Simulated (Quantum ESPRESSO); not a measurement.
**TiC (Fm-3m): phonons by linear response**

How does TiC (Fm-3m) vibrate, and is this structure a minimum?

Program: Quantum ESPRESSO 7.5. Level of theory: DFT PBE, scalar-relativistic, plane waves, GBRV ultrasoft pseudopotentials. Results are calculated unless marked as measured.

The database entry behind the starting cell differs from later determinations by our own check (0.1 to 0.3 % short, probably kX units), so it need not match the best structure at ambient conditions.

## 1. The structure

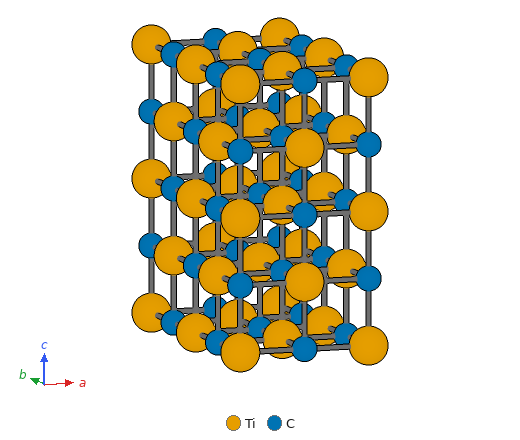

The cell as given, slightly off an axis (titanium orange, carbon blue). 1×2×2 cells are drawn. This picture shows the conventional cell, with its axes. Some periodic images of atoms are drawn too.

## 2. A probe with smearing

A cheap run with smearing and empty bands tells whether the crystal has a gap, which decides between fixed occupations and smearing later on.

The input, probe.in:

```
&control
   calculation = 'scf'
   prefix = 'x'
   outdir = './tmp'
   pseudo_dir = './pseudo'
   tprnfor = .true.
   tstress = .true.
   verbosity = 'high'
/
&system
   ibrav = 2
   celldm(1) = 8.16097124
   nat = 2
   ntyp = 2
   ecutwfc = 45.0
   ecutrho = 270.0
   occupations = 'smearing'
   smearing = 'gaussian'
   degauss = 0.01
/
&electrons
   conv_thr = 1.0d-07
   mixing_beta = 0.7
   electron_maxstep = 100
/
ATOMIC_SPECIES
 Ti     47.8670  Ti.upf
 C      12.0110  C.upf
ATOMIC_POSITIONS crystal
 Ti     0.000000000   0.000000000   0.000000000
 C      0.500000000   0.500000000   0.500000000
K_POINTS automatic
 8 8 8 0 0 0
```

The run is started by

```console
$ OMP_NUM_THREADS=1 mpirun -n 8 pw.x -nk 8 -in probe.in > probe.out
```

What it wrote:

```text
[banners, grids, parts of the stress and lines that vanish by symmetry left out]
Program PWSCF v.7.5
     bravais-lattice index     =            2
     lattice parameter (alat)  =       8.1610  a.u.
[...]
kinetic-energy cutoff     =      45.0000  Ry
     charge density cutoff     =     270.0000  Ry
     scf convergence threshold =      1.0E-07
[...]
Exchange-correlation= SLA  PW   PBE  PBE
                           (   1   4   3   4   0   0   0)
[...]
48 Sym. Ops., with inversion, found
[...]
(     0          1          0      )
                  (     0          0          1      )
[...]
(  0.0000000  1.0000000  0.0000000 )
                  (  0.0000000  0.0000000  1.0000000 )
[...]
(     1          0         -1      )
                  (     0          0         -1      )
[...]
(  0.0000000 -1.0000000  0.0000000 )
[...]
(     0          1         -1      )
                  (     0          1          0      )
[...]
( -1.0000000  0.0000000  0.0000000 )
                  (  0.0000000  1.0000000  0.0000000 )
[...]
number of k points=    29  Gaussian smearing, width (Ry)=  0.0100
[...]
End of self-consistent calculation
[...]
the Fermi energy is    14.8236 ev
!    total energy              =    -130.86283784 Ry
[...]
convergence has been achieved in  11 iterations
[...]
atom    1 type  1   force =     0.00000000    0.00000000    0.00000000
     atom    2 type  2   force =     0.00000000    0.00000000    0.00000000
[...]
Total force =     0.000000     Total SCF correction =     0.000000
[...]
total   stress  (Ry/bohr**3)                   (kbar)     P=       24.89
[...]
XML data file, charge density, pseudopotentials, collected wavefunctions

   JOB DONE.
```

Wall time 2.5 s (8 MPI ranks of Arm Neoverse N1, shared host).

Read from the output:

* volume per atom: 10.07 Å³
* pressure: 2.489 GPa
* gap on the k-mesh: 0 eV

No gap opens on this mesh, so smearing is kept; the start stands at 2.5 GPa.

## 3. Relaxing the cell and atoms

The relaxation runs at a cutoff a fifth above that of the response, since stress converges more slowly with the basis than frequencies do. Forces and stress are brought to rest with tight thresholds.

The input, relax.in:

```
&control
   calculation = 'vc-relax'
   prefix = 'x'
   outdir = './tmp'
   pseudo_dir = './pseudo'
   tprnfor = .true.
   tstress = .true.
   forc_conv_thr = 2.0d-05
   etot_conv_thr = 1.0d-07
   nstep = 40
/
&system
   ibrav = 2
   celldm(1) = 8.16097124
   nat = 2
   ntyp = 2
   ecutwfc = 54
   ecutrho = 324.0
   occupations = 'smearing'
   smearing = 'mv'
   degauss = 0.02
/
&electrons
   conv_thr = 1.0d-11
   mixing_beta = 0.7
   electron_maxstep = 100
/
&ions
/
&cell
   press_conv_thr = 0.2
/
ATOMIC_SPECIES
 Ti     47.8670  Ti.upf
 C      12.0110  C.upf
ATOMIC_POSITIONS crystal
 Ti     0.000000000   0.000000000   0.000000000
 C      0.500000000   0.500000000   0.500000000
K_POINTS automatic
 14 14 14 0 0 0
```

The run is started by

```console
$ OMP_NUM_THREADS=1 mpirun -n 8 pw.x -nk 8 -in relax.in > relax.out
```

What it wrote:

```text
[banners, grids, parts of the stress and lines that vanish by symmetry left out]
[banner, memory and clock lines left out]
Program PWSCF v.7.5

[...]
kinetic-energy cutoff     =      54.0000  Ry
     charge density cutoff     =     324.0000  Ry
     scf convergence threshold =      1.0E-11
[...]
energy convergence thresh.=      1.0E-07
     force convergence thresh. =      2.0E-05
     press convergence thresh. =      2.0E-01
     Exchange-correlation= SLA  PW   PBE  PBE
                           (   1   4   3   4   0   0   0)
[...]
48 Sym. Ops., with inversion, found
[...]
number of k points=   104  Marzari-Vanderbilt smearing, width (Ry)=  0.0200
[...]
End of self-consistent calculation
[...]
the Fermi energy is    14.8567 ev
!    total energy              =    -130.86298869 Ry
[...]
convergence has been achieved in  24 iterations
[...]
atom    1 type  1   force =    -0.00000000   -0.00000000    0.00000000
     atom    2 type  2   force =     0.00000000   -0.00000000    0.00000000
     Total force =     0.000000     Total SCF correction =     0.000000
[...]
total   stress  (Ry/bohr**3)                   (kbar)     P=       25.18
[...]
number of bfgs steps    =   0
[...]
CELL_PARAMETERS (alat=  8.16097124)
[...]
ATOMIC_POSITIONS (crystal)
Ti               0.0000000000        0.0000000000       -0.0000000000
C                0.5000000000        0.5000000000        0.5000000000
[...]
New effective cutoffs (rho, wfc):  319.72   53.53
[...]
End of self-consistent calculation
[...]
the Fermi energy is    14.6363 ev
!    total energy              =    -130.86309273 Ry
[...]
convergence has been achieved in  12 iterations
[...]
atom    1 type  1   force =     0.00000000    0.00000000    0.00000000
     atom    2 type  2   force =    -0.00000000   -0.00000000   -0.00000000
     Total force =     0.000000     Total SCF correction =     0.000000
[...]
total   stress  (Ry/bohr**3)                   (kbar)     P=       -7.35
[...]
number of bfgs steps    =   1
[...]
CELL_PARAMETERS (alat=  8.16097124)
[...]
ATOMIC_POSITIONS (crystal)
Ti               0.0000000000        0.0000000000       -0.0000000000
C                0.5000000000        0.5000000000        0.5000000000
[...]
New effective cutoffs (rho, wfc):  320.34   53.63
[...]
End of self-consistent calculation
[...]
the Fermi energy is    14.6861 ev
!    total energy              =    -130.86310293 Ry
[...]
convergence has been achieved in   7 iterations
[...]
atom    1 type  1   force =    -0.00000000   -0.00000000    0.00000000
     atom    2 type  2   force =     0.00000000   -0.00000000   -0.00000000
     Total force =     0.000000     Total SCF correction =     0.000000
[...]
total   stress  (Ry/bohr**3)                   (kbar)     P=       -0.12
[...]
number of bfgs steps    =   2
[...]
small trust_radius: resetting bfgs history
[...]
CELL_PARAMETERS (alat=  8.16097124)
[...]
ATOMIC_POSITIONS (crystal)
Ti               0.0000000000        0.0000000000       -0.0000000000
C                0.5000000000        0.5000000000        0.5000000000
[...]
New effective cutoffs (rho, wfc):  320.35   53.63
[...]
End of self-consistent calculation
[...]
the Fermi energy is    14.6872 ev
!    total energy              =    -130.86310293 Ry
[...]
convergence has been achieved in   5 iterations
[...]
atom    1 type  1   force =    -0.00000000   -0.00000000   -0.00000000
     atom    2 type  2   force =     0.00000000    0.00000000    0.00000000
     Total force =     0.000000     Total SCF correction =     0.000000
[...]
total   stress  (Ry/bohr**3)                   (kbar)     P=        0.03
[...]
bfgs converged in   4 scf cycles and   3 bfgs steps
[...]
End of BFGS Geometry Optimization
     Final enthalpy           =    -130.8631029326 Ry
     File ./tmp/x.bfgs deleted, as requested
[...]
CELL_PARAMETERS (alat=  8.16097124)
[...]
ATOMIC_POSITIONS (crystal)
Ti               0.0000000000        0.0000000000       -0.0000000000
C                0.5000000000        0.5000000000        0.5000000000
[...]
Final scf calculation at the relaxed structure.
[...]
kinetic-energy cutoff     =      54.0000  Ry
     charge density cutoff     =     324.0000  Ry
     scf convergence threshold =      1.0E-13
[...]
press convergence thresh. =      2.0E-01
     Exchange-correlation= SLA  PW   PBE  PBE
                           (   1   4   3   4   0   0   0)
[...]
48 Sym. Ops., with inversion, found
[...]
number of k points=   104  Marzari-Vanderbilt smearing, width (Ry)=  0.0200
[...]
End of self-consistent calculation
[...]
the Fermi energy is    14.6872 ev
!    total energy              =    -130.86310417 Ry
[...]
convergence has been achieved in  25 iterations
[...]
atom    1 type  1   force =    -0.00000000    0.00000000   -0.00000000
     atom    2 type  2   force =     0.00000000    0.00000000   -0.00000000
     Total force =     0.000000     Total SCF correction =     0.000000
[...]
total   stress  (Ry/bohr**3)                   (kbar)     P=        0.04
[...]
XML data file, charge density, pseudopotentials, collected wavefunctions
```

Wall time 38 s (8 MPI ranks).

Step by step:

```tsv
step	energy less that of the first step (eV)	largest force (eV/Å)	pressure (GPa)	volume (Å³)
1	0.0000	0.0000	2.52	20.14
2	-0.0014	0.0000	-0.73	20.40
3	-0.0016	0.0000	-0.01	20.34
4	-0.0016	0.0000	0.00	20.33
5	-0.0016	0.0000	0.00	20.33
```

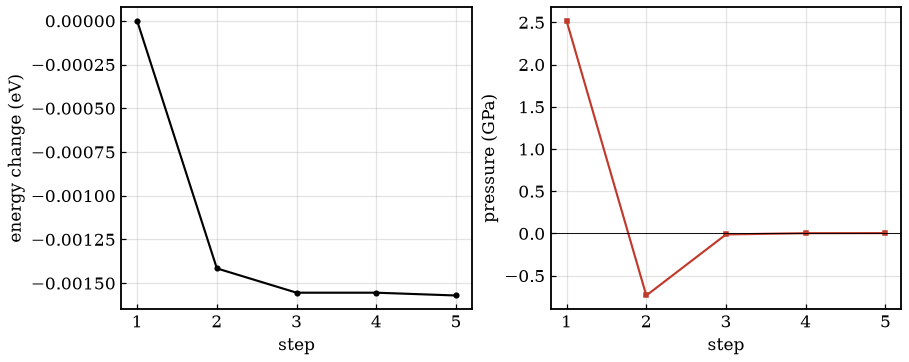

Energy and pressure along the relaxation.

```tsv
conventional cell, symmetrised	before	after	change
a (Å)	4.319	4.333	+0.3 %
b (Å)	4.319	4.333	+0.3 %
c (Å)	4.319	4.333	+0.3 %
volume (Å³/atom)	10.07	10.17	+1.0 %
```

Final coordinates:

```
Ti C
1.0
    -2.16640    0.00000    2.16640
     0.00000    2.16640    2.16640
    -2.16640    2.16640    0.00000
Ti C
1 1
Direct
  0.00000 0.00000 0.00000
  0.50000 0.50000 0.50000
```

The last row of the table of steps is pw.x's closing run on a basis chosen anew for the final cell, so its energy can jump.

Numbers from this step:

- volume per atom: 10.17 Å³
- pressure: 0.004 GPa

The volume changes by +1.0 % from the cell with which this run began.

## 4. Self-consistent run for the response

Perturbation theory inherits every error of the wavefunctions, so the threshold is set near the limit of the arithmetic. Smearing stays on, as the first look found no gap above 0.3 eV.

The input, scf.in:

```
&control
   calculation = 'scf'
   prefix = 'x'
   outdir = './tmp'
   pseudo_dir = './pseudo'
   tprnfor = .true.
   tstress = .true.
/
&system
   ibrav = 2
   celldm(1) = 8.18779098
   nat = 2
   ntyp = 2
   ecutwfc = 45.0
   ecutrho = 270.0
   occupations = 'smearing'
   smearing = 'mv'
   degauss = 0.02
/
&electrons
   conv_thr = 1.0d-12
   mixing_beta = 0.7
   electron_maxstep = 100
/
ATOMIC_SPECIES
 Ti     47.8670  Ti.upf
 C      12.0110  C.upf
ATOMIC_POSITIONS crystal
 Ti     0.000000000   0.000000000   0.000000000
 C      0.500000000   0.500000000   0.500000000
K_POINTS automatic
 15 15 15 0 0 0
```

The run is started by

```console
$ OMP_NUM_THREADS=1 mpirun -n 8 pw.x -nk 8 -in scf.in > scf.out
```

What it wrote:

```text
[banners, grids, parts of the stress and lines that vanish by symmetry left out]
[banner, memory and clock lines left out]
Program PWSCF v.7.5

[...]
kinetic-energy cutoff     =      45.0000  Ry
     charge density cutoff     =     270.0000  Ry
     scf convergence threshold =      1.0E-12
[...]
Exchange-correlation= SLA  PW   PBE  PBE
                           (   1   4   3   4   0   0   0)
[...]
48 Sym. Ops., with inversion, found
[...]
number of k points=   120  Marzari-Vanderbilt smearing, width (Ry)=  0.0200
[...]
End of self-consistent calculation
[...]
the Fermi energy is    14.6952 ev
!    total energy              =    -130.86297014 Ry
[...]
convergence has been achieved in  22 iterations
[...]
atom    1 type  1   force =     0.00000000    0.00000000    0.00000000
     atom    2 type  2   force =     0.00000000    0.00000000    0.00000000
     Total force =     0.000000     Total SCF correction =     0.000000
[...]
total   stress  (Ry/bohr**3)                   (kbar)     P=       -0.68
[...]
XML data file, charge density, pseudopotentials, collected wavefunctions
```

Elapsed: 8 s, on 8 MPI ranks.

Numbers from this step:

```yaml
pressure: -0.068 GPa
```

The cell stands at -0.068 GPa, close enough for phonons.

## 5. Levels on a dense mesh

The coupling is a sum over pairs of states at the Fermi level and needs a much denser mesh than the density does.

scf_fit.in, as its differences from scf.in of step 4:

```diff
@@ -18,5 +18,6 @@
    degauss = 0.02
+   la2F = .true.
 /
 &electrons
-   conv_thr = 1.0d-12
+   conv_thr = 1.0d-10
    mixing_beta = 0.7
@@ -31,2 +32,2 @@
 K_POINTS automatic
- 15 15 15 0 0 0
+ 30 30 30 0 0 0
```

The run is started by

```console
$ OMP_NUM_THREADS=1 mpirun -n 8 pw.x -nk 8 -in scf_fit.in > scf_fit.out
```

What it wrote:

```text
[banners, grids, parts of the stress and lines that vanish by symmetry left out]
[banner, memory and clock lines left out]
Program PWSCF v.7.5

[...]
kinetic-energy cutoff     =      45.0000  Ry
     charge density cutoff     =     270.0000  Ry
     scf convergence threshold =      1.0E-10
[...]
Exchange-correlation= SLA  PW   PBE  PBE
                           (   1   4   3   4   0   0   0)
[...]
48 Sym. Ops., with inversion, found
[...]
number of k points=   752  Marzari-Vanderbilt smearing, width (Ry)=  0.0200
[...]
End of self-consistent calculation
[...]
the Fermi energy is    14.6980 ev
!    total energy              =    -130.86299863 Ry
[...]
convergence has been achieved in  17 iterations
[...]
atom    1 type  1   force =     0.00000000    0.00000000    0.00000000
     atom    2 type  2   force =     0.00000000    0.00000000    0.00000000
     Total force =     0.000000     Total SCF correction =     0.000000
[...]
total   stress  (Ry/bohr**3)                   (kbar)     P=       -0.73
[...]
XML data file, charge density, pseudopotentials, collected wavefunctions
```

The job ended after 32 s (8 MPI ranks).

This step gave:

```yaml
pressure: -0.073 GPa
```

## 6. Ground state

The run on the dense mesh left its levels for the electron-phonon sums; ph.x needs the ground state on the coarse mesh, so pw.x runs once more in the same folder.

scf.in is that of step 4.

The run is started by

```console
$ OMP_NUM_THREADS=1 mpirun -n 8 pw.x -nk 8 -in scf.in > scf.out
```

What it wrote:

```text
[banners, grids, parts of the stress and lines that vanish by symmetry left out]
[banner, memory and clock lines left out]
Program PWSCF v.7.5

[...]
kinetic-energy cutoff     =      45.0000  Ry
     charge density cutoff     =     270.0000  Ry
     scf convergence threshold =      1.0E-12
[...]
Exchange-correlation= SLA  PW   PBE  PBE
                           (   1   4   3   4   0   0   0)
[...]
48 Sym. Ops., with inversion, found
[...]
number of k points=   120  Marzari-Vanderbilt smearing, width (Ry)=  0.0200
[...]
End of self-consistent calculation
[...]
the Fermi energy is    14.6952 ev
!    total energy              =    -130.86297014 Ry
[...]
convergence has been achieved in  22 iterations
[...]
atom    1 type  1   force =     0.00000000    0.00000000    0.00000000
     atom    2 type  2   force =     0.00000000    0.00000000    0.00000000
     Total force =     0.000000     Total SCF correction =     0.000000
[...]
total   stress  (Ry/bohr**3)                   (kbar)     P=       -0.68
[...]
XML data file, charge density, pseudopotentials, collected wavefunctions
```

It took 8.1 s on 8 MPI ranks; 64 s of CPU time.

Read from the output:

```
pressure : -0.068 GPa
```

(Continued in part 2 of 3.)

[Host names and launcher messages were left out of these logs when they were recorded.]

[Logs are printed without paths, hosts, clocks, repeated set-up lines and the standing remarks that a program may print on its own settings, such as how far it seeks lower states.]

[Hosts, paths, dates, database ids (printed as entryN), source tags and the programs' standing remarks are cut or masked in the printed files.]
